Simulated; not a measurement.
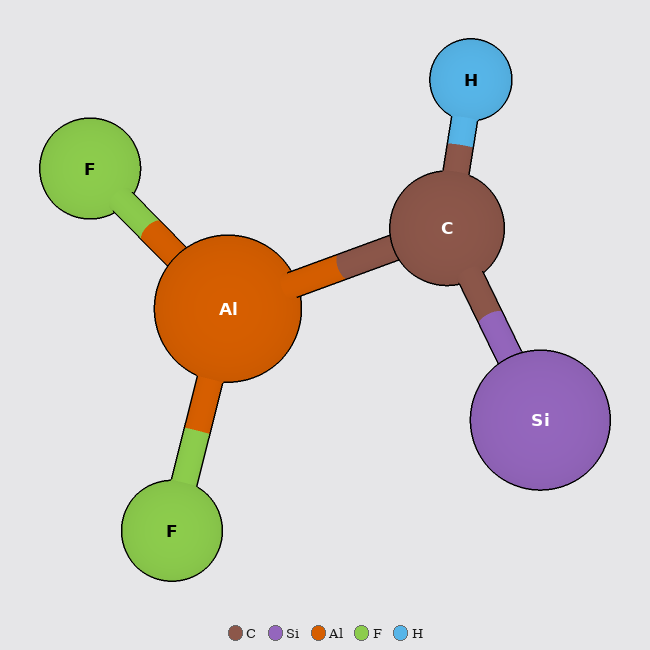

Every bond is drawn as one stick, whatever its order.

The computed structure is the end point of a PBE0-D4/def2-TZVP optimisation. No frequency run is at hand to confirm it as a minimum.

> Give the formula.

CHAlF₂Si, 6 atoms: 1 carbon, 1 hydrogen, 1 aluminium, 2 fluorine and 1 silicon.

> How many sets of symmetry-equivalent atoms are there?

6: 1 C, 1 Si, 1 Al, 1 F, 1 F, 1 H.

> Which point group does it belong to?

Cs.

> Count the bonded pairs by element.

2 Al–F, 1 C–Si, 1 C–Al, 1 C–H. Sticks follow a distance rule.

The parts below concern this one geometry. Atoms keep their numbers from picture to picture.

## Geometry

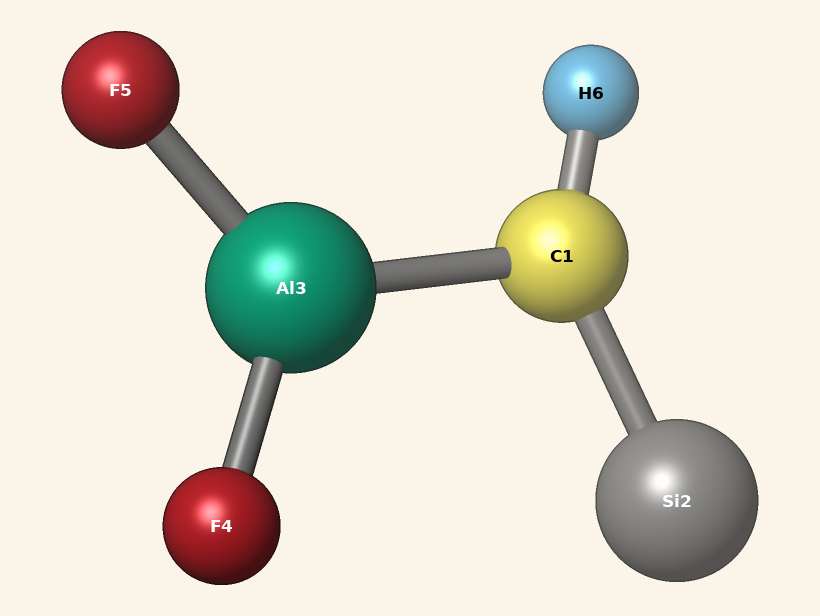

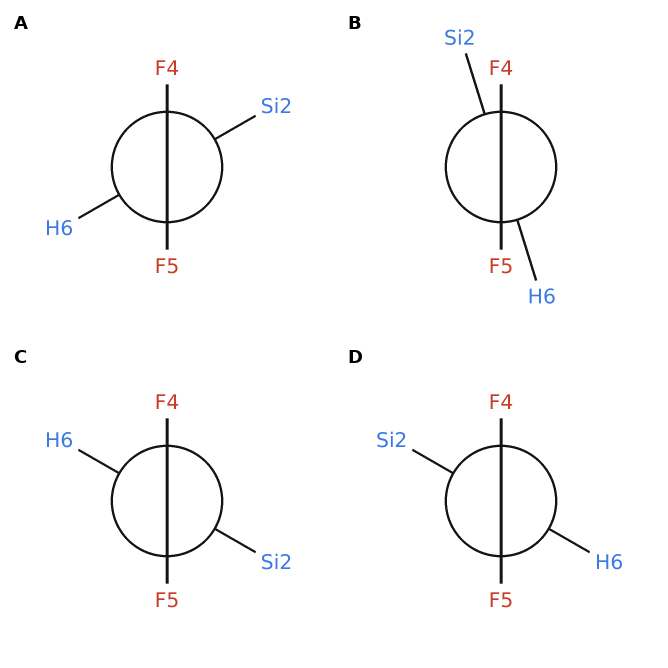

Depth is shown by fading: the farther an atom, the more it takes the colour of the background. Bonds that would overlap in a projection are set slightly apart. No frequency run is at hand to confirm it as a minimum.

> Which Newman projection shows the view along Al3–C1, with Al3 in front?

B. The torsion angle F4–Al3–C1–Si2 is 0°, synperiplanar (eclipsed).

## Dipole moment

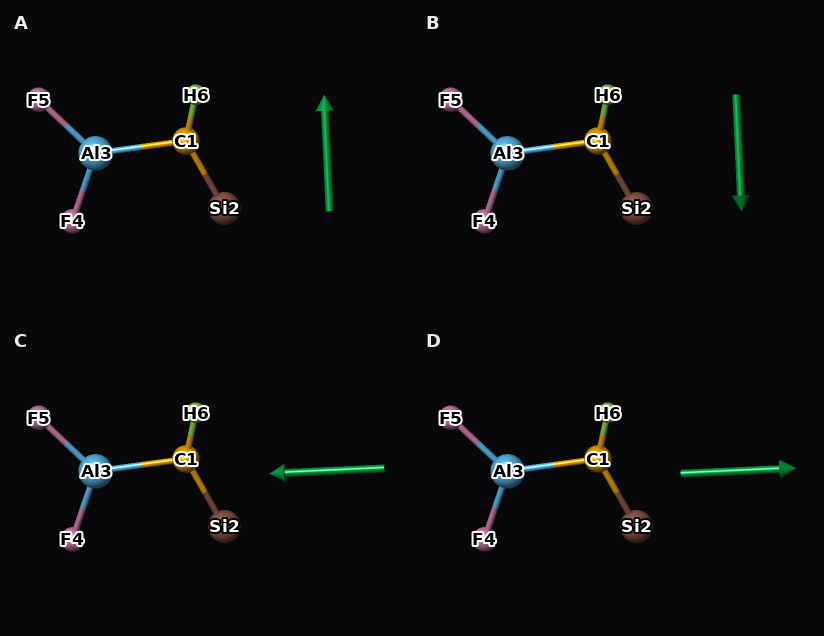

The same molecule four times, each with an arrow. No frequency run is at hand to confirm it as a minimum. Properties computed with RKS PBE0-D4/def2-TZVP.

> Which arrow points along the dipole moment, from the negative to the positive end?

D. The dipole moment is 2.57 D; it points from the side of F5 to the side of Si2 (the outermost atoms at the two ends).

## Electronic properties

No frequency run is at hand to confirm it as a minimum. Properties computed with RKS PBE0-D4/def2-TZVPP.

What does the calculation give?

- HOMO energy (Kohn–Sham orbital): −7.53 eV
- LUMO energy (Kohn–Sham orbital): −2.60 eV
- HOMO–LUMO gap: 4.93 eV

## Charges

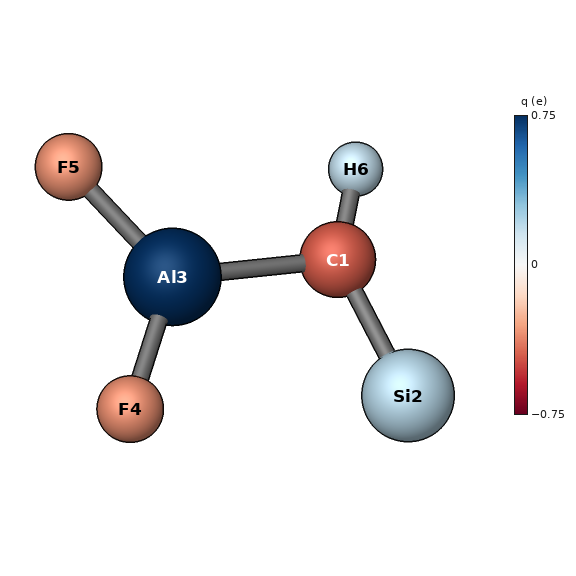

Atoms are coloured by their Mulliken charges. No frequency run is at hand to confirm it as a minimum. Level of theory: RKS PBE0-D4/def2-TZVP.

> Which atom carries the highest charge (most positive or least negative)?

Al3 (0.75 e).

> And the lowest?

C1 (−0.45 e).

Give the Mulliken charges atom by atom.

```tsv
atom	value (e)
C1	−0.45
Si2	0.21
Al3	0.75
F4	−0.34
F5	−0.34
H6	0.18
```

Mulliken values depend strongly on the basis set and can even reverse the polarity of a bond.

Wall time of the runs with 6 atoms in the input: PBE0-D4/def2-TZVPP, 3.5 s; PBE0-D4/def2-TZVP, 59 s. They ran on 2 threads of Arm Neoverse V2. Launch command: `dft run in.yaml --threads 2 --pin off --events-out ev --progress --plain --max-ram 4352MiB`. This isn't a like-for-like benchmark. The hosts were shared, so the times are rough. The program was a development build.
